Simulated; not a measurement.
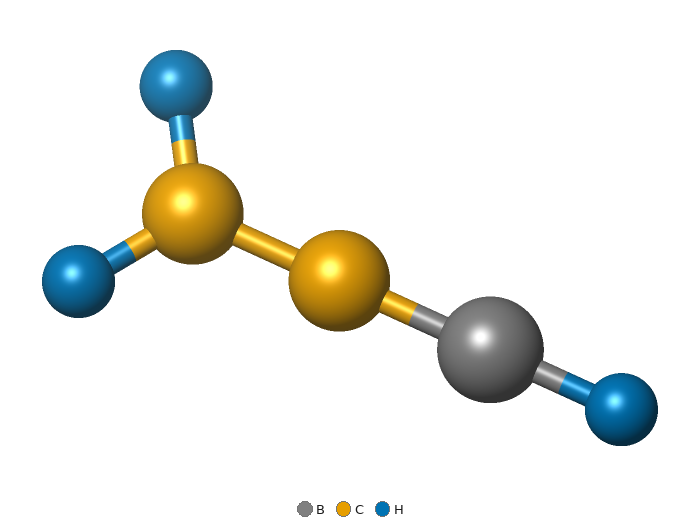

The geometry was computed by an optimisation with PBE-D4/def2-SVP. No frequency run is at hand to confirm it as a minimum. Method: RKS PBE-D4/def2-SVP.

### What is the dipole moment?

0.77 D.

Timing: the run behind this (6 atoms in its input) needed 4.9 s of wall time on 2 threads of Intel Xeon Platinum 8259CL. The host was shared with other jobs. The program was a development build.
